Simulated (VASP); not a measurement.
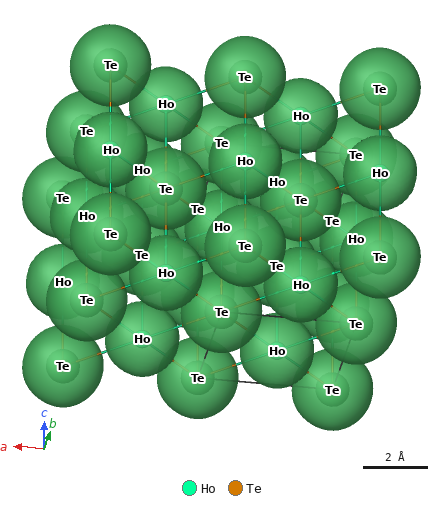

Figure. HoTe. Isosurface of the valence electron density at 0.3 e/Å³ (green), seen at an oblique angle. Sticks mark near contacts.

Space group Fm-3m; a generated structure, not necessarily the stable one; built by placing these elements on a known structure type; computed pressure about 4 GPa in this cell; spin-polarised.

Method: VASP Kohn-Sham DFT of a periodic cell, PBEsol, DFT+U, VASP PAW PBE potentials, recommended in VASP.

In a PAW calculation such maps are meaningful between the atoms, not at the nuclei.

**Which contacts does the surface bridge?**

At this value the density breaks into separate islands; it holds about 80 % of the electrons treated as valence. It bridges none of the near contacts. It is pinched off along the shortest Ho–Te (3.04 Å) contacts. On the grid the lowest density along these lines, outside the cores, is 0.23 e/Å³ (Ho–Te, 3.04 Å).

Time and hardware: the PBEsol+U single point behind this (4 atoms in its input) took 4.9 min (wall time) on one MPI rank of Intel Xeon 6975P-C (Granite Rapids). Launch command: `mpirun -np 1 vasp_std > vasp.out`. The host was shared with other jobs, which can slow a run.
